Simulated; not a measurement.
# TiSi3W: one candidate of a structure search

The task: take a trial cell of TiSi3W to zero force and stress.

Method: DFT PBE, scalar-relativistic, plane waves, PAW.

## Step 1: The structure to begin with

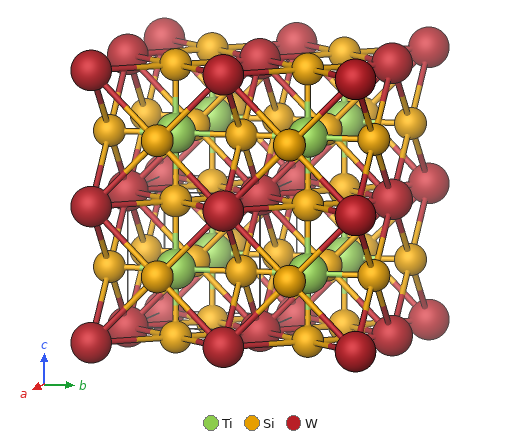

Start, viewed slightly off an axis; titanium green, silicon amber, tungsten red. 2×2×2 cells are drawn. Atoms on the faces are drawn again on the opposite ones.

Coordinates:

```cif
data_structure
_symmetry_space_group_name_H-M 'Pm-3m'
_symmetry_Int_Tables_number 221
_cell_length_a 4.2312
_cell_length_b 4.2312
_cell_length_c 4.2312
_cell_angle_alpha 90.000
_cell_angle_beta 90.000
_cell_angle_gamma 90.000
_cell_volume 75.75
loop_
_atom_site_label
_atom_site_type_symbol
_atom_site_symmetry_multiplicity
_atom_site_Wyckoff_symbol
_atom_site_fract_x
_atom_site_fract_y
_atom_site_fract_z
_atom_site_occupancy
Ti1 Ti 1 b 0.50000 0.50000 0.50000 1
Si1 Si 3 c 0.00000 0.50000 0.50000 1
W1 W 1 a 0.00000 0.00000 0.00000 1
```

Recipe of the guess: random cell by space group and Wyckoff sites (Pm-3m, No. 221). Its size is a rough estimate.

## Step 2: A first look at the guess

input.yaml

```yaml
crystal:
  lattice:
    - [4.23118229, 0.0, 0.0]
    - [0.0, 4.23118229, 0.0]
    - [0.0, 0.0, 4.23118229]
  atoms:
    - { symbol: Ti, position: [0.5, 0.5, 0.5] }
    - { symbol: Si, position: [0.0, 0.5, 0.5] }
    - { symbol: Si, position: [0.5, 0.0, 0.5] }
    - { symbol: Si, position: [0.5, 0.5, 0.0] }
    - { symbol: W, position: [0.0, 0.0, 0.0] }
basis:
  ecutwfc: 420
kpoints:
  mp_grid: { grid: [4, 4, 4] }
hamiltonian:
  xc: pbe
scf:
  occupations: { method: gaussian, width: 0.1 }
  lower_state_search: "off"
output:
  forces: true
  stress: true
  eigenvalues: true
```

Command:

```
$ dft run input.yaml --threads 1 --pin off --max-ram 2560MiB --backend cpu --events-out ev --progress --plain --runs-dir out
```

What it wrote (excerpt; [...] marks lines left out):

```text
[...]
SCF converged after 6 iterations
Free energy (F): -14784.007775 eV
[...]
E sigma→0 (E₀):  -14784.002705 eV
Entropy (-TS):   -0.010140 eV (-2.028 meV/atom)
Fermi energy:    13.569103 eV
[...]
--- Forces (eV/Å), atoms counted from 1 ---
  atom   1  Ti     0.00000000     0.00000000    -0.00000000
  atom   2  Si     0.00000000     0.00000000    -0.00000000
  atom   3  Si    -0.00000000     0.00000000     0.00000000
  atom   4  Si    -0.00000000     0.00000000     0.00000000
  atom   5  W     -0.00000000     0.00000000    -0.00000000
[...]
--- Stress (GPa, compression-positive) ---
       20.091396       0.000000       0.000000
       -0.000000      20.091396       0.000000
        0.000000       0.000000      20.091396
  P = ⅓ Tr σ = 20.0914 GPa (200.914 kbar)
--- Band table (eV; the first three rows and the last of 10) ---
  k-point 0: bands = ["-60.9163", "-41.4456", "-25.0923", "-25.0923", "-25.0923", "-18.1373", "-18.1373", "-18.1373", "1.7365", "6.6217", "6.6217", "10.2955", "10.2955", "10.2955", "11.8892", "11.8892", "11.8892", "12.7564", "12.7564", "14.5842", "14.5842", "14.5842", "14.5880", "15.3202"]
[...]
```

Wall time 3.9 s (1 thread of Arm Neoverse V1, shared host); peak memory 0.33 GiB.

From the probe: pressure 20.1 GPa, largest force 0.00 eV/Å, gap on this mesh none (metal). A guess like this is first relaxed loosely on the coarse mesh.

## Step 3: Coarse relaxation

Edit input.yaml of step 2 so:

```diff
@@ -24 +24,6 @@
   eigenvalues: true
+relax:
+  adjacent_minimum: "off"
+  f_tol: 0.04
+  max_steps: 70
+  cell: { stress_tol: 0.4 }
```

Command:

```
$ dft run input.yaml --threads 1 --pin off --max-ram 2560MiB --backend cpu --events-out ev --progress --plain --runs-dir out
```

What it wrote:

```text
Warning: RAYON_NUM_THREADS=1 ignored (pool sized by the plan → 1); use --threads N
Engine: dft, aarch64-unknown-linux-gnu
Pseudopotentials: kind: paw
Pseudopotential: Ti, paw, valence charge 12, recommended cutoff 420 eV (normal), Ti.paw
Pseudopotential: Si, paw, valence charge 4, recommended cutoff 420 eV (normal), Si.paw
Pseudopotential: W, paw, valence charge 14, recommended cutoff 420 eV (normal), W.paw
Functional definition: PBE
  parameter kappa = 0.804
  parameter beta = 0.06672455060314922
  exchange = pbe_x(kappa = kappa, mu = beta*pi^2/3)
  correlation = pbe_c(beta = beta)
Crystal: 5 atoms, lattice volume = 75.750 Å³
Basis set: ecut = 420 eV, 1419 PW (Γ), exchange–correlation on 60×60×60 points (8 copies of the dense FFT grid, shifted against one another)
Bands: 24, of which v1, the nominal top of the filled ones, is band 19 counted from 1 (18 counted from 0)
Symmetry: 48 space group operations
Space group: Pm-3m (ITA 221), of the structure as read, at distance tolerance 4.2e-5 Å
k-points: 10 of 64
Non-local potential: Ti, projectors of the file, l = 0: 3, l = 1: 2, l = 2: 3, l = 3: 1
Non-local potential: Si, projectors of the file, l = 0: 2, l = 1: 2, l = 2: 2
Non-local potential: W, projectors of the file, l = 0: 3, l = 1: 2, l = 2: 2, l = 3: 1
PAW form: soft (Blöchl's): semilocal exchange-correlation on the pseudo side does not see the compensation charge
PAW one-centre angular grid: Ti, 590 points (default); XC on 64 Gauss nodes
PAW one-centre angular grid: Si, 110 points (default); XC on 64 Gauss nodes
PAW one-centre angular grid: W, 590 points (default); XC on 64 Gauss nodes
Initial density: superposition of atomic densities (neutral atoms: chi_scale 0, normalization atom), corrected by the library's trained network
Initial wavefunctions: pseudopotential atomic-orbital guess
Functional: x = pbe(κ = 0.804, μ = 0.2195149727645171), c = pbe(β = 0.06672455060314922)
SCF iter   1: F=—  HF=-14784.010957 eV  |F-HF|=—  |Δ(HF+E_count)|=         —  Δρ=1.21e-2  dr2=3.93e-2  ethr=1.77e-3  ⟨swp⟩=5.1  Hψ=1113  notcnv=0
preconditioner: auto → Resta (q_TF=auto, 2.432 Å⁻¹)  ε∞=14.0  [insulator: Δε(μ)=0.106 eV  Ē_g=5.540 eV  σ=0.100 eV  W_gap=0.52  n_scr=18 (ndim 8)  ℏωp=20.0 eV  f_vac=0.000  D(μ)=2.01/eV (n_scr^D=18)  ε∞_Penn≈14.0]
SCF iter   2: F=—  HF=-14784.008182 eV  |F-HF|=—  |Δ(HF+E_count)|=   2.77e-3  Δρ=6.70e-3  dr2=1.25e-2  ethr=1.04e-4  ⟨swp⟩=1.8  Hψ=344  notcnv=0  defer=1
SCF iter   3: F=—  HF=-14784.007783 eV  |F-HF|=—  |Δ(HF+E_count)|=   3.99e-4  Δρ=9.71e-4  dr2=5.37e-4  ethr=3.28e-5  ⟨swp⟩=1.0  Hψ=237  notcnv=0  defer=1
SCF iter   4: F=—  HF=-14784.007748 eV  |F-HF|=—  |Δ(HF+E_count)|=   3.52e-5  Δρ=2.05e-4  dr2=3.30e-5  ethr=1.41e-6  ⟨swp⟩=2.3  Hψ=339  notcnv=0  defer=1
SCF iter   5: F=—  HF=-14784.007775 eV  |F-HF|=—  |Δ(HF+E_count)|=   2.67e-5  Δρ=3.28e-5  dr2=7.51e-7  ethr=8.68e-8  ⟨swp⟩=2.5  Hψ=330  notcnv=0  defer=1
SCF iter   6: F=-14784.007775 eV  HF=-14784.007775 eV  |F-HF|=2.01e-8  |Δ(HF+E_count)|=   1.44e-7  Δρ=7.32e-6  dr2=4.35e-8  ethr=2.63e-10  ⟨swp⟩=6.3  Hψ=1031  notcnv=0
SCF 1 converged in 6 iterations: F = -14784.007775 eV  dr2 = 4.35e-8
relax step   1: F+E_penalty+E_count = -14784.00777460 eV  Δ(F+E_penalty+E_count) = +0.000e0 eV  max|allowed force component| = 4.917e-30 eV/Å  Δτ_max = 0.0000 Å  P = +20.091 GPa  Ω = 75.750 Å³  (6 SCF iters, dr2 threshold 1.00e-7 eV, accepted)
Crystal: 5 atoms, lattice volume = 85.481 Å³
Basis set: ecut = 420 eV, 1743 PW (Γ), exchange–correlation on 60×60×60 points (8 copies of the dense FFT grid, shifted against one another)
Initial density: handed on by an earlier stage of this run
Initial wavefunctions: those handed on with the density
SCF iter   1: F=—  HF=-14785.586639 eV  |F-HF|=—  |Δ(HF+E_count)|=         —  Δρ=6.02e-2  dr2=9.99e0  ethr=3.10e-3  ⟨swp⟩=5.5  Hψ=1000  notcnv=0
preconditioner: auto → Resta (q_TF=auto, 2.383 Å⁻¹)  ε∞=15.3  [insulator: Δε(μ)=0.305 eV  Ē_g=4.979 eV  σ=0.100 eV  W_gap=0.52  n_scr=18 (ndim 8)  ℏωp=18.8 eV  f_vac=0.000  D(μ)=2.37/eV (n_scr^D=18)  ε∞_Penn≈15.3]
SCF iter   2: F=—  HF=-14784.785593 eV  |F-HF|=—  |Δ(HF+E_count)|=   8.01e-1  Δρ=1.63e-2  dr2=8.14e-1  ethr=3.10e-3  ⟨swp⟩=2.8  Hψ=413  notcnv=0  defer=3
preconditioner: auto → Kerker (q_TF=auto, 2.383 Å⁻¹)  [metal: Δε(μ)=0.055 eV  Ē_g=4.985 eV  σ=0.100 eV  W_gap=0.29  n_scr=18 (ndim 8)  ℏωp=18.8 eV  f_vac=0.000  D(μ)=4.59/eV (n_scr^D=32)]
SCF iter   3: F=—  HF=-14784.742991 eV  |F-HF|=—  |Δ(HF+E_count)|=   4.26e-2  Δρ=7.72e-3  dr2=9.40e-2  ethr=2.14e-3  ⟨swp⟩=2.0  Hψ=285  notcnv=0  defer=3
SCF iter   4: F=—  HF=-14784.740571 eV  |F-HF|=—  |Δ(HF+E_count)|=   2.42e-3  Δρ=2.97e-3  dr2=2.26e-2  ethr=2.47e-4  ⟨swp⟩=2.1  Hψ=347  notcnv=0  defer=3
SCF iter   5: F=—  HF=-14784.739557 eV  |F-HF|=—  |Δ(HF+E_count)|=   1.01e-3  Δρ=1.41e-3  dr2=5.33e-3  ethr=5.95e-5  ⟨swp⟩=1.0  Hψ=254  notcnv=0  defer=3
SCF iter   6: F=—  HF=-14784.739315 eV  |F-HF|=—  |Δ(HF+E_count)|=   2.42e-4  Δρ=6.30e-4  dr2=9.89e-4  ethr=1.40e-5  ⟨swp⟩=1.0  Hψ=237  notcnv=0  defer=3
SCF iter   7: F=—  HF=-14784.739258 eV  |F-HF|=—  |Δ(HF+E_count)|=   5.77e-5  Δρ=3.42e-5  dr2=2.84e-6  ethr=2.60e-6  ⟨swp⟩=1.1  Hψ=238  notcnv=0  defer=3
SCF iter   8: F=—  HF=-14784.739442 eV  |F-HF|=—  |Δ(HF+E_count)|=   1.85e-4  Δρ=7.92e-6  dr2=7.57e-8  ethr=1.32e-9  ⟨swp⟩=8.0  Hψ=1118  notcnv=0
SCF iter   9: F=-14784.739442 eV  HF=-14784.739442 eV  |F-HF|=9.77e-9  |Δ(HF+E_count)|=  9.31e-10  Δρ=2.54e-6  dr2=1.12e-8  ethr=1.99e-10  ⟨swp⟩=2.0  Hψ=630  notcnv=0
SCF 2 converged in 9 iterations: F = -14784.739442 eV  dr2 = 1.12e-8
relax step   2: F+E_penalty+E_count = -14784.73944225 eV  Δ(F+E_penalty+E_count) = -7.317e-1 eV  max|allowed force component| = 1.388e-29 eV/Å  Δτ_max = 0.0000 Å  P = +5.460 GPa  Ω = 85.481 Å³  energy of the carried Pulay correction = -1.912e-3 eV  (9 SCF iters, dr2 threshold 5.00e-7 eV, accepted)
Crystal: 5 atoms, lattice volume = 89.779 Å³
SCF iter   1: F=—  HF=-14784.964046 eV  |F-HF|=—  |Δ(HF+E_count)|=         —  Δρ=2.90e-2  dr2=2.49e0  ethr=3.10e-3  ⟨swp⟩=6.0  Hψ=1027  notcnv=0
preconditioner: auto → Kerker (q_TF=auto, 2.364 Å⁻¹)  [metal: Δε(μ)=0.035 eV  Ē_g=4.777 eV  σ=0.100 eV  W_gap=0.19  n_scr=18 (ndim 8)  ℏωp=18.4 eV  f_vac=0.000  D(μ)=3.84/eV (n_scr^D=26)]
SCF iter   2: F=—  HF=-14784.833832 eV  |F-HF|=—  |Δ(HF+E_count)|=   1.30e-1  Δρ=8.29e-3  dr2=2.22e-1  ethr=3.10e-3  ⟨swp⟩=2.0  Hψ=349  notcnv=0
SCF iter   3: F=—  HF=-14784.821839 eV  |F-HF|=—  |Δ(HF+E_count)|=   1.20e-2  Δρ=1.89e-3  dr2=3.17e-3  ethr=5.84e-4  ⟨swp⟩=1.0  Hψ=239  notcnv=0  defer=1
SCF iter   4: F=—  HF=-14784.822253 eV  |F-HF|=—  |Δ(HF+E_count)|=   4.14e-4  Δρ=4.20e-4  dr2=1.02e-4  ethr=8.33e-6  ⟨swp⟩=1.3  Hψ=242  notcnv=0  defer=1
SCF iter   5: F=—  HF=-14784.822552 eV  |F-HF|=—  |Δ(HF+E_count)|=   2.99e-4  Δρ=7.41e-5  dr2=4.37e-6  ethr=2.70e-7  ⟨swp⟩=2.4  Hψ=316  notcnv=0  defer=1
SCF iter   6: F=-14784.822553 eV  HF=-14784.822553 eV  |F-HF|=7.88e-8  |Δ(HF+E_count)|=   8.37e-7  Δρ=1.06e-5  dr2=1.19e-7  ethr=1.32e-9  ⟨swp⟩=7.0  Hψ=1133  notcnv=0
SCF 3 converged in 6 iterations: F = -14784.822553 eV  dr2 = 1.19e-7
relax step   3: F+E_penalty+E_count = -14784.82255284 eV  Δ(F+E_penalty+E_count) = -8.311e-2 eV  max|allowed force component| = 6.837e-30 eV/Å  Δτ_max = 0.0000 Å  P = +0.938 GPa  Ω = 89.779 Å³  energy of the carried Pulay correction = -2.686e-3 eV  (6 SCF iters, dr2 threshold 5.00e-7 eV, accepted)
Crystal: 5 atoms, lattice volume = 90.724 Å³
Basis set: ecut = 420 eV, 1791 PW (Γ), exchange–correlation on 60×60×60 points (8 copies of the dense FFT grid, shifted against one another)
iter 1 solved again at ethr=2.53e-4 eV; its pass at ethr=3.10e-3 eV (dr2=9.62e-2 eV) is discarded
SCF iter   1: F=—  HF=-14784.830575 eV  |F-HF|=—  |Δ(HF+E_count)|=         —  Δρ=5.68e-3  dr2=9.56e-2  ethr=2.53e-4  ⟨swp⟩=1.0  Hψ=1055  notcnv=0
preconditioner: auto → Kerker (q_TF=auto, 2.360 Å⁻¹)  [metal: Δε(μ)=0.070 eV  Ē_g=4.739 eV  σ=0.100 eV  W_gap=0.38  n_scr=18 (ndim 8)  ℏωp=18.3 eV  f_vac=0.000  D(μ)=3.93/eV (n_scr^D=32)]
SCF iter   2: F=—  HF=-14784.825915 eV  |F-HF|=—  |Δ(HF+E_count)|=   4.66e-3  Δρ=2.24e-3  dr2=1.59e-2  ethr=2.52e-4  ⟨swp⟩=1.0  Hψ=240  notcnv=0
SCF iter   3: F=—  HF=-14784.825010 eV  |F-HF|=—  |Δ(HF+E_count)|=   9.05e-4  Δρ=4.08e-4  dr2=2.02e-4  ethr=4.19e-5  ⟨swp⟩=1.0  Hψ=240  notcnv=0
SCF iter   4: F=—  HF=-14784.825297 eV  |F-HF|=—  |Δ(HF+E_count)|=   2.87e-4  Δρ=1.18e-4  dr2=1.04e-5  ethr=5.32e-7  ⟨swp⟩=1.6  Hψ=249  notcnv=0
iter 5 did not close the SCF: its close was put off for the readings that it lacked (scf_convergence_deferred on its scf_iter line)
SCF iter   5: F=-14784.825299 eV  HF=-14784.825299 eV  |F-HF|=5.92e-8  |Δ(HF+E_count)|=   1.61e-6  Δρ=1.83e-5  dr2=2.35e-7  ethr=2.75e-8  ⟨swp⟩=2.0  Hψ=324  notcnv=0
SCF iter   6: F=-14784.825299 eV  HF=-14784.825299 eV  |F-HF|=3.64e-8  |Δ(HF+E_count)|=   3.11e-8  Δρ=4.76e-6  dr2=4.15e-8  ethr=6.19e-10  ⟨swp⟩=2.7  Hψ=887  notcnv=0
SCF 4 converged in 6 iterations: F = -14784.825299 eV  dr2 = 4.15e-8
relax step   4: F+E_penalty+E_count = -14784.82529879 eV  Δ(F+E_penalty+E_count) = -2.746e-3 eV  max|allowed force component| = 1.310e-29 eV/Å  Δτ_max = 0.0000 Å  P = +0.055 GPa  Ω = 90.724 Å³  energy of the carried Pulay correction = -2.851e-3 eV  (6 SCF iters, dr2 threshold 5.00e-7 eV, accepted)
Basis set: ecut = 420 eV, 1791 PW (Γ), exchange–correlation on 64×64×64 points (8 copies of the dense FFT grid, shifted against one another)
Initial wavefunctions: pseudopotential atomic-orbital guess (no wavefunctions were taken with the density)
iter 1 solved again at ethr=4.10e-7 eV; its pass at ethr=3.10e-3 eV (dr2=1.56e-4 eV) is discarded
SCF iter   1: F=—  HF=-14784.831081 eV  |F-HF|=—  |Δ(HF+E_count)|=         —  Δρ=3.73e-4  dr2=7.70e-6  ethr=4.10e-7  ⟨swp⟩=2.7  Hψ=1653  notcnv=0
preconditioner: auto → Kerker (q_TF=auto, 2.360 Å⁻¹)  [metal: Δε(μ)=0.088 eV  Ē_g=4.744 eV  σ=0.100 eV  W_gap=0.45  n_scr=18 (ndim 8)  ℏωp=18.3 eV  f_vac=0.000  D(μ)=3.04/eV (n_scr^D=26)]
SCF iter   2: F=—  HF=-14784.831305 eV  |F-HF|=—  |Δ(HF+E_count)|=   2.25e-4  Δρ=1.92e-4  dr2=2.33e-6  ethr=2.03e-8  ⟨swp⟩=2.8  Hψ=425  notcnv=0
SCF iter   3: F=—  HF=-14784.831381 eV  |F-HF|=—  |Δ(HF+E_count)|=   7.51e-5  Δρ=1.07e-5  dr2=4.18e-8  ethr=6.13e-9  ⟨swp⟩=2.1  Hψ=354  notcnv=0
SCF iter   4: F=—  HF=-14784.831381 eV  |F-HF|=—  |Δ(HF+E_count)|=   1.12e-7  Δρ=2.30e-6  dr2=4.68e-9  ethr=1.10e-10  ⟨swp⟩=2.1  Hψ=381  notcnv=0
iter 5 did not close the SCF: its close was put off for the readings that it lacked (scf_convergence_deferred on its scf_iter line)
SCF iter   5: F=-14784.831381 eV  HF=-14784.831381 eV  |F-HF|=3.38e-10  |Δ(HF+E_count)|=   1.68e-9  Δρ=5.84e-7  dr2=4.43e-10  ethr=1.23e-11  ⟨swp⟩=2.1  Hψ=410  notcnv=0
SCF iter   6: F=-14784.831381 eV  HF=-14784.831381 eV  |F-HF|=0.00e0  |Δ(HF+E_count)|=  3.27e-11  Δρ=7.34e-8  dr2=3.19e-12  ethr=1.17e-12  ⟨swp⟩=2.0  Hψ=733  notcnv=0
SCF 5 converged in 6 iterations: F = -14784.831381 eV  dr2 = 3.19e-12
relax step   5: F+E_penalty+E_count = -14784.83138061 eV  Δ(F+E_penalty+E_count) = -6.082e-3 eV  max|allowed force component| = 2.088e-29 eV/Å  Δτ_max = 0.0000 Å  P = +0.161 GPa  Ω = 90.724 Å³  stress off target by 1.61e-1 GPa  SCF on the basis re-selected at this cell (its energy is not comparable with the rows above)  (6 SCF iters)
basis re-selected at this cell: Δ(F+E_penalty+E_count) = -6.082e-3 eV, ΔP = +0.106 GPa vs the last step (what re-selecting the basis moved, of the pressure what is left beyond the Pulay correction that the steps carried, after the strain that the cell walked since its last selection, with what the two solves' SCF thresholds leave and, on support functions, any second-order correction that the steps lacked; it is no measure of the basis error at this ecutwfc). The dense FFT grid was sized anew with the basis: this SCF ran on 32×32×32 points, the steps before it on 30×30×30, so part of this shift can come from that change (see relax.cell in the input reference). This SCF's stress stands 1.61e-1 GPa from its target on what of the cell is left free (relax.cell.stress_tol is 4.00e-1 GPa) and its largest allowed force component is 2.09e-29 eV/Å (relax.f_tol is 4.00e-2 eV/Å): within both
SCF converged after 6 iterations
Free energy (F): -14784.831381 eV
Harris-Foulkes:  -14784.831381 eV  (|F-HF|=0.00e0)
Internal energy: -14784.816175 eV  (E = F + TS)
E sigma→0 (E₀):  -14784.823778 eV
Entropy (-TS):   -0.015206 eV (-3.041 meV/atom)
Fermi energy:    10.788035 eV
--- Per-component energies (eV) ---
  E_band       = -356.242058
  E_kinetic    = 843.078660
  E_local      = -2311.468089  (includes V_loc(G=0)·N_el)
  E_nonlocal   = 91.686719
  E_hartree    = 912.321283
  E_xc         = -527.029614
  E_vxc        = -497.056463  (∫ρ·V_xc dr)
  E_paw        = -11150.231112  (= ΣΔE_a)
  E_vpaw       = -307.125575  (= ΣTr[D̂ρ^β])
  E_aug_tail   = 0.000099  (compensation charges beyond the density's cutoff)
  E_ewald      = -2643.174121
  E_smearing   = -0.015206  (= −TS)
  E_closure    = 0.000000  (closes the sum)
  Σ components = -14784.831381   (vs F -14784.831381, Δ=0.00e0)
--- Forces (eV/Å), atoms counted from 1 ---
  atom   1  Ti     0.00000000    -0.00000000     0.00000000
  atom   2  Si     0.00000000     0.00000000     0.00000000
  atom   3  Si    -0.00000000     0.00000000    -0.00000000
  atom   4  Si    -0.00000000     0.00000000     0.00000000
  atom   5  W     -0.00000000     0.00000000     0.00000000
  max |Σ_I F_I| component: 2.18e-29 eV/Å
--- Stress (GPa, compression-positive) ---
        0.160777       0.000000      -0.000000
        0.000000       0.160777       0.000000
       -0.000000       0.000000       0.160777
  P = ⅓ Tr σ = 0.1608 GPa (1.608 kbar)
--- Band table (eV; the first three rows and the last of 10) ---
  k-point 0: bands = ["-63.8178", "-44.7336", "-27.9618", "-27.9618", "-27.9618", "-21.2521", "-21.2521", "-21.2521", "0.0236", "4.2596", "4.2596", "7.8364", "7.8364", "7.8364", "9.6601", "9.6601", "9.6601", "10.1611", "10.1611", "11.0731", "11.7634", "11.7634", "11.7634", "12.4389"]
  k-point 1: bands = ["-63.8178", "-44.7331", "-27.9632", "-27.9617", "-27.9617", "-21.2598", "-21.2520", "-21.2520", "0.4819", "3.5922", "4.4681", "7.6765", "7.8071", "7.8071", "9.0428", "9.0517", "9.0517", "9.8954", "10.4190", "11.4377", "11.6176", "11.9208", "11.9208", "13.4447"]
  k-point 2: bands = ["-63.8177", "-44.7327", "-27.9646", "-27.9616", "-27.9616", "-21.2675", "-21.2519", "-21.2519", "1.3892", "2.3762", "4.7286", "7.8218", "7.8218", "8.2210", "8.5609", "8.5722", "8.5722", "9.5812", "10.3150", "10.9288", "11.2342", "12.1587", "12.1587", "13.7463"]
  k-point 9: bands = ["-63.8177", "-44.7307", "-27.9640", "-27.9640", "-27.9640", "-21.2668", "-21.2668", "-21.2668", "3.7221", "3.7221", "3.7221", "6.2472", "6.3055", "6.3055", "6.3055", "9.1428", "9.1685", "9.1685", "10.9441", "10.9441", "11.6240", "11.6240", "11.6240", "13.9095"]
--- Relaxed structure (4 steps of the walk, 4 accepted, 1 SCFs on fresh bases) ---
  F+E_penalty+E_count = -14784.83138061 eV   max|allowed force component| = 2.088e-29 eV/Å   (the final SCF, on the basis selected at the relaxed cell)
  cell:  # Å, volume = 90.7243 Å³
    - [4.493395055400737, -1.4925957069001078e-33, -1.6049416203226964e-34]
    - [-1.7172875337452852e-33, 4.493395055400737, -3.209883240645393e-35]
    - [-9.62964972193618e-35, -3.209883240645393e-35, 4.493395055400737]
  atoms:
    - { symbol: Ti, position: [0.49999999999999994, 0.49999999999999994, 0.49999999999999994] }
    - { symbol: Si, position: [-1.1189727729620462e-35, 0.49999999999999994, 0.49999999999999994] }
    - { symbol: Si, position: [0.49999999999999994, 1.1379384131697809e-36, 0.49999999999999994] }
    - { symbol: Si, position: [0.49999999999999994, 0.49999999999999994, -2.228462725818559e-36] }
    - { symbol: W, position: [3.982784446137163e-36, 2.3232909269092015e-36, 4.4095113510856965e-36] }
```

Wall time 12 s (1 thread of Arm Neoverse V1, shared host); peak memory 0.36 GiB.

Step by step:

| step | energy from step 1 (eV/cell) | largest force component (eV/Å) | pressure (GPa) | volume (Å³) |
| --- | --- | --- | --- | --- |
| 1 | 0.0000 | 0.0000 | 20.09 | 75.75 |
| 2 | -0.7317 | 0.0000 | 5.46 | 85.48 |
| 3 | -0.8148 | 0.0000 | 0.94 | 89.78 |
| 4 | -0.8175 | 0.0000 | 0.06 | 90.72 |
| 5 | -0.8236 | 0.0000 | 0.16 | 90.72 |

Step 1 is the start. Step 5 repeats the geometry before it on a plane-wave basis chosen anew for that cell, so its energy need not be comparable with the rows above.

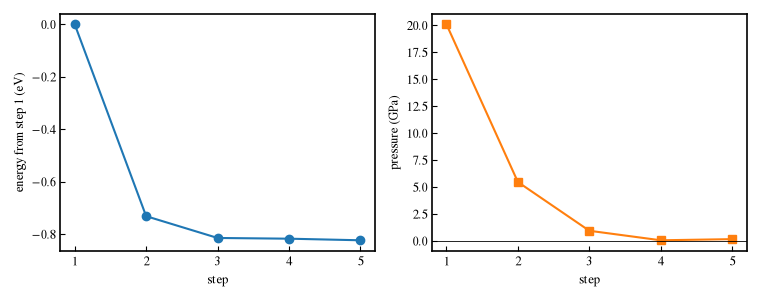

Energy and pressure along the relaxation.

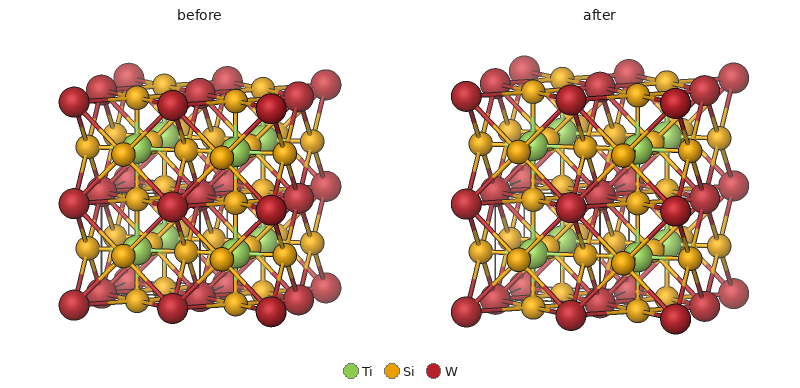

The structure before (left) and after (right) the relaxation, drawn at the same scale.

|  | before | after | change |
| --- | --- | --- | --- |
| a (Å) | 4.231 | 4.493 | +6.2 % |
| b (Å) | 4.231 | 4.493 | +6.2 % |
| c (Å) | 4.231 | 4.493 | +6.2 % |
| volume (Å³/atom) | 15.15 | 18.14 | +19.8 % |
| shortest distance (Å) | 2.116 | 2.247 | +6.2 % |
| space group (0.01 Å) | Pm-3m | Pm-3m | same |

Forces and stress were held to the start's 48 operations: a distortion of lower symmetry was not tested.

[end of part 1 of 2]
